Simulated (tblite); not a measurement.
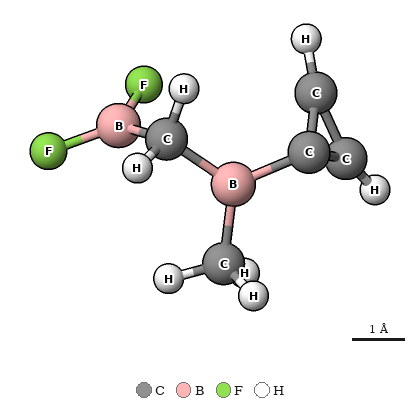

**Figure 1.** The starting structure (ball-and-stick view, seen at a tilt).

Geometry relaxation, with input and output: C5H7B2F2 (part 1 of 2)

- system: C5H7B2F2, multiplicity 2
- method: GFN2-xTB geometry optimisation, gas phase (tblite 0.8.0)

It belongs to a series of runs on one base structure; here: H removed from sp3 C.

## The input
```
{"job": {"kind": "relax", "xc": "GFN2-xTB", "basis": "xTB"}, "charge": 0, "multiplicity": 2}
C      0.039700     1.724700    -0.669700
B     -0.222600     0.456500     0.246900
C      0.995400    -0.155100     1.119200
B      2.027800    -0.877600     0.157300
F      1.622600    -2.043600    -0.592700
F      3.386000    -0.412400     0.082300
C     -1.707300    -0.064500     0.495000
C     -1.795200    -1.429800     0.198900
C     -2.299500    -0.431700    -0.718100
H     -0.262200     1.489600    -1.709000
H      1.099100     2.015500    -0.648800
H     -0.585500     2.573000    -0.299500
H      0.593300    -0.883600     1.863100
H      1.496400     0.668800     1.662300
H     -1.619000    -2.464400     0.447500
H     -2.776700    -0.156200    -1.646100
```

The first line tells a small driver script what to run in tblite; the rest is the geometry in Å.

Machine: 1 CPU thread, shared host.

Command:
```bash
OMP_NUM_THREADS=1 python <driver script> task.json out
```

## Log
```
step      E/eV     max force
  0    -709.14142    6.020
  1    -710.16822    2.273
  2    -710.47010    3.289
  3    -710.64307    2.267
  4    -710.77753    1.102
  5    -710.85487    0.831
  6    -710.93310    0.888
  7    -711.00737    0.652
  8    -711.07277    0.661
  9    -711.14038    0.591
 10    -711.21259    0.726
 11    -711.27474    0.665
 12    -711.31852    0.467
 13    -711.34606    0.442
 14    -711.36530    0.323
 15    -711.38161    0.361
 16    -711.39734    0.327
 17    -711.41534    0.386
 18    -711.43234    0.395
 19    -711.44608    0.389
 20    -711.45729    0.302
 21    -711.46821    0.275
 22    -711.48028    0.260
 23    -711.49155    0.259
 24    -711.49866    0.189
 25    -711.50222    0.123
 26    -711.50473    0.167
 27    -711.50727    0.129
 28    -711.51050    0.156
 29    -711.51220    0.172
 30    -711.51464    0.163
 31    -711.51824    0.168
 32    -711.52210    0.194
 33    -711.52650    0.191
 34    -711.53089    0.157
 35    -711.53452    0.148
 36    -711.53690    0.106
 37    -711.53835    0.102
 38    -711.53941    0.088
 39    -711.54049    0.087
 40    -711.54174    0.099
 41    -711.54296    0.102
 42    -711.54394    0.067
 43    -711.54472    0.062
 44    -711.54541    0.063
 45    -711.54605    0.062
 46    -711.54660    0.064
 47    -711.54703    0.062
 48    -711.54750    0.056
 49    -711.54808    0.065
 50    -711.54872    0.064
 51    -711.54917    0.050
 52    -711.54959    0.045
 53    -711.54993    0.051
 54    -711.55026    0.049
 55    -711.55057    0.044
 56    -711.55087    0.036
 57    -711.55118    0.037
 58    -711.55148    0.043
 59    -711.55173    0.048
 60    -711.55193    0.053
 61    -711.55211    0.039
 62    -711.55224    0.026
 63    -711.55234    0.023
 64    -711.55241    0.022
 65    -711.55252    0.032
 66    -711.55267    0.043
 67    -711.55284    0.037
 68    -711.55300    0.037
 69    -711.55314    0.041
 70    -711.55332    0.047
 71    -711.55355    0.053
 72    -711.55379    0.042
 73    -711.55399    0.036
 74    -711.55415    0.031
 75    -711.55435    0.053
 76    -711.55462    0.075
 77    -711.55493    0.047
 78    -711.55520    0.053
 79    -711.55543    0.042
 80    -711.55566    0.050
 81    -711.55581    0.050
 82    -711.55594    0.031
 83    -711.55603    0.022
 84    -711.55610    0.019
 85    -711.55615    0.017
 86    -711.55620    0.019
 87    -711.55624    0.020
 88    -711.55629    0.018
 89    -711.55633    0.013
 90    -711.55638    0.014
 91    -711.55643    0.019
 92    -711.55652    0.028
 93    -711.55670    0.043
 94    -711.55709    0.057
 95    -711.55775    0.082
 96    -711.55867    0.101
 97    -711.55994    0.105
 98    -711.56119    0.082
 99    -711.55003    0.578
100    -711.56215    0.063
101    -711.56265    0.052
102    -711.56106    0.332
103    -711.56389    0.027
104    -711.56446    0.026
105    -711.55876    0.445
106    -711.56500    0.024
107    -711.56537    0.029
108    -711.55878    0.468
109    -711.56591    0.027
110    -711.56628    0.030
111    -711.56214    0.388
112    -711.56683    0.026
113    -711.56717    0.031
114    -711.56633    0.222
115    -711.56768    0.034
116    -711.56789    0.039
117    -711.56809    0.096
118    -711.56825    0.050
119    -711.56836    0.028
120    -711.56855    0.030
121    -711.56861    0.030
122    -711.56866    0.019
123    -711.56881    0.025
124    -711.56894    0.041
125    -711.56903    0.058
126    -711.56907    0.027
127    -711.56913    0.012
128    -711.56916    0.015
129    -711.56921    0.015
130    -711.56922    0.005
```

## Trajectory as extended XYZ (Å, eV, eV/Å), 14 of the 131 frames kept, from step=0 to step=130
```
16
Properties=species:S:1:pos:R:3:forces:R:3 step=0 energy=-709.14142
C     0.0397    1.7247   -0.6697   -0.3230   0.0200   0.1240
B    -0.2226    0.4565    0.2469   -0.6040   0.9790   1.7080
C     0.9954   -0.1551    1.1192    0.1710  -0.4250  -0.1060
B     2.0278   -0.8776    0.1573    1.1600  -0.8610  -0.5040
F     1.6226   -2.0436   -0.5927    1.3400   2.6190   1.4800
F     3.3860   -0.4124    0.0823   -2.9950  -1.4070  -0.2930
C    -1.7073   -0.0645    0.4950    4.5370   3.5940   1.6540
C    -1.7952   -1.4298    0.1989   -2.9490  -0.0900  -3.5810
C    -2.2995   -0.4317   -0.7181   -0.8700  -4.5460   0.3500
H    -0.2622    1.4896   -1.7090    0.2250   0.4300   0.4980
H     1.0991    2.0155   -0.6488   -0.4840   0.0450  -0.2000
H    -0.5855    2.5730   -0.2995    0.5540  -0.5650  -0.5240
H     0.5933   -0.8836    1.8631    0.3230   0.5350  -0.5390
H     1.4964    0.6688    1.6623   -0.2260  -0.4980  -0.2410
H    -1.6190   -2.4644    0.4475   -0.1720   0.5930  -0.3570
H    -2.7767   -0.1562   -1.6461    0.3110  -0.4250   0.5310
16
Properties=species:S:1:pos:R:3:forces:R:3 step=10 energy=-711.21259
C     0.0781    1.8315   -0.6283   -0.0090  -0.2650   0.1240
B    -0.1323    0.5997    0.3620    0.2170  -0.3390  -0.0870
C     1.0582   -0.1102    1.2087    0.1200  -0.1110  -0.3000
B     2.0263   -0.8627    0.1890   -0.2910   0.2420   0.6200
F     1.7027   -1.9367   -0.5205   -0.1460   0.1030   0.0790
F     3.2809   -0.4963    0.0018    0.0970   0.0900  -0.1200
C    -1.3708   -0.1932    0.1922   -0.0790   0.0010  -0.0110
C    -1.9900   -1.4954    0.1467    0.2660   0.1260  -0.3560
C    -2.4676   -0.5628   -0.6852    0.4610  -0.2380  -0.0740
H    -0.2473    1.4917   -1.6142    0.0840   0.2000  -0.0320
H     1.1223    2.1284   -0.7075   -0.1780   0.1760   0.0470
H    -0.5469    2.6893   -0.3804    0.2080   0.0170  -0.0050
H     0.6020   -0.8632    1.8751    0.2920   0.4690  -0.1420
H     1.6367    0.6321    1.7813   -0.2370  -0.4410  -0.1110
H    -1.8258   -2.5213    0.3784   -0.4100   0.0170   0.1460
H    -2.9340   -0.3219   -1.6105   -0.3960  -0.0470   0.2230
16
Properties=species:S:1:pos:R:3:forces:R:3 step=20 energy=-711.45729
C     0.1202    1.8458   -0.6328    0.0170  -0.0770   0.1440
B    -0.0605    0.5447    0.2762    0.1250  -0.1980  -0.1900
C     1.0900   -0.0893    1.2334   -0.0900   0.1300  -0.1060
B     2.0394   -0.8339    0.2414   -0.0130  -0.0640   0.0690
F     1.6461   -1.9042   -0.4410    0.0520  -0.0450   0.0070
F     3.2769   -0.4646   -0.0555   -0.0850   0.0360  -0.0090
C    -1.2294   -0.3184   -0.0046    0.0150  -0.0660  -0.0990
C    -1.9477   -1.5729    0.0505   -0.0510   0.0440   0.1040
C    -2.4042   -0.6442   -0.7832   -0.1390   0.0290   0.1390
H    -0.1909    1.6190   -1.6561    0.0740   0.1080   0.1190
H     1.1470    2.2028   -0.6640   -0.0520   0.0170   0.0080
H    -0.5064    2.6734   -0.2971    0.0540  -0.0300  -0.0110
H     0.6173   -0.8038    1.9134    0.1200   0.1850  -0.0590
H     1.6411    0.6565    1.8056   -0.1200  -0.0540  -0.0080
H    -2.0792   -2.5398    0.4649    0.0950  -0.1050   0.0530
H    -3.1674   -0.3624   -1.4625   -0.0020   0.0900  -0.1590
16
Properties=species:S:1:pos:R:3:forces:R:3 step=30 energy=-711.51464
C     0.1517    1.8374   -0.6244   -0.0110   0.0200   0.0300
B    -0.0279    0.4655    0.1634   -0.0150   0.0760  -0.0110
C     1.0808   -0.0810    1.2037   -0.0310   0.0480  -0.0160
B     2.0527   -0.8458    0.2600   -0.0200  -0.0450  -0.0220
F     1.6764   -1.9496   -0.3791    0.1340  -0.0900   0.0260
F     3.2602   -0.4271   -0.0904   -0.0510  -0.0190  -0.0060
C    -1.1962   -0.3964   -0.1155    0.0410   0.0780   0.0450
C    -1.9877   -1.5950    0.0598    0.0530  -0.0040   0.0180
C    -2.4548   -0.6657   -0.7682   -0.0250   0.0060  -0.0300
H    -0.1429    1.7316   -1.6696    0.0560   0.0550   0.0730
H     1.1692    2.2216   -0.5946   -0.0150  -0.0760  -0.0290
H    -0.4816    2.6208   -0.2062   -0.0330  -0.0260  -0.0030
H     0.6097   -0.7424    1.9263   -0.0090  -0.0480  -0.0250
H     1.5806    0.7153    1.7439    0.0430   0.0770  -0.0060
H    -2.0920   -2.5462    0.5194   -0.0300  -0.0370   0.0020
H    -3.2059   -0.3343   -1.4399   -0.0870  -0.0160  -0.0460
16
Properties=species:S:1:pos:R:3:forces:R:3 step=40 energy=-711.54174
C     0.1621    1.8631   -0.6028   -0.0250   0.0400  -0.0200
B    -0.0465    0.4656    0.1217   -0.0120   0.0080  -0.0080
C     1.0690   -0.0832    1.1478    0.0710  -0.0420   0.0540
B     2.0756   -0.8838    0.2655   -0.0270   0.0290   0.0150
F     1.8212   -2.0858   -0.2408    0.0200   0.0210   0.0590
F     3.2385   -0.3902   -0.1350   -0.0040  -0.0390  -0.0380
C    -1.2323   -0.3788   -0.1395   -0.0260  -0.0300  -0.0200
C    -2.0044   -1.5908    0.0542    0.0360   0.0590  -0.0020
C    -2.4986   -0.6749   -0.7734    0.0290  -0.0240   0.0200
H    -0.1094    1.8270   -1.6568   -0.0030   0.0060   0.0150
H     1.1890    2.2160   -0.5363   -0.0380  -0.0140  -0.0120
H    -0.4677    2.6315   -0.1526    0.0130   0.0020  -0.0110
H     0.6033   -0.7123    1.9012   -0.0260  -0.0820  -0.0120
H     1.5775    0.7343    1.6530   -0.0070   0.0310  -0.0210
H    -2.1080   -2.5405    0.5181    0.0290  -0.0220   0.0190
H    -3.2770   -0.3881   -1.4358   -0.0310   0.0560  -0.0400
16
Properties=species:S:1:pos:R:3:forces:R:3 step=50 energy=-711.54872
C     0.1541    1.8770   -0.5965    0.0020  -0.0020  -0.0250
B    -0.0491    0.4694    0.1102   -0.0090  -0.0260   0.0150
C     1.0678   -0.0895    1.1352    0.0470  -0.0220   0.0230
B     2.0913   -0.8909    0.2743   -0.0470   0.0170  -0.0110
F     1.8648   -2.1343   -0.1360    0.0300   0.0000   0.0130
F     3.2279   -0.3939   -0.1922   -0.0350  -0.0110   0.0000
C    -1.2339   -0.3741   -0.1582   -0.0140  -0.0280  -0.0140
C    -2.0015   -1.5864    0.0447    0.0430   0.0470   0.0060
C    -2.5049   -0.6745   -0.7825    0.0200   0.0060   0.0440
H    -0.1216    1.8507   -1.6487   -0.0210   0.0010  -0.0250
H     1.1834    2.2199   -0.5354    0.0010   0.0230   0.0000
H    -0.4677    2.6475   -0.1400    0.0090  -0.0130   0.0170
H     0.6045   -0.7424    1.8727   -0.0160   0.0250  -0.0120
H     1.5546    0.7365    1.6484   -0.0020  -0.0130   0.0070
H    -2.0862   -2.5309    0.5245   -0.0110  -0.0060  -0.0250
H    -3.2913   -0.3751   -1.4319    0.0030   0.0020  -0.0160
16
Properties=species:S:1:pos:R:3:forces:R:3 step=60 energy=-711.55193
C     0.1527    1.8822   -0.6032    0.0080  -0.0200   0.0130
B    -0.0332    0.4684    0.0954   -0.0170  -0.0200   0.0460
C     1.0667   -0.0947    1.1380    0.0090  -0.0030  -0.0020
B     2.0880   -0.9002    0.2826    0.0040  -0.0070   0.0000
F     1.9002   -2.1697   -0.0606   -0.0060  -0.0170   0.0000
F     3.1906   -0.3872   -0.2436   -0.0100   0.0140  -0.0030
C    -1.2187   -0.3736   -0.1702    0.0070  -0.0150   0.0000
C    -1.9894   -1.5818    0.0393    0.0040   0.0010  -0.0040
C    -2.4979   -0.6641   -0.7781   -0.0080  -0.0070  -0.0090
H    -0.1446    1.8685   -1.6497   -0.0140   0.0060  -0.0080
H     1.1780    2.2373   -0.5540    0.0190   0.0090  -0.0100
H    -0.4676    2.6357   -0.1177   -0.0010   0.0150  -0.0040
H     0.5850   -0.7447    1.8659    0.0060   0.0240   0.0030
H     1.5514    0.7270    1.6587    0.0000   0.0050  -0.0040
H    -2.0813   -2.5307    0.5087    0.0120  -0.0040  -0.0020
H    -3.2873   -0.3635   -1.4228   -0.0120   0.0180  -0.0150
```

The GFN2-xTB geometry optimisation behind this (16 atoms in its input) took 0.87 s (wall time) on one thread of Arm Neoverse V1, with a peak memory of 0.18 GiB. The machine was shared, so the time is rough.
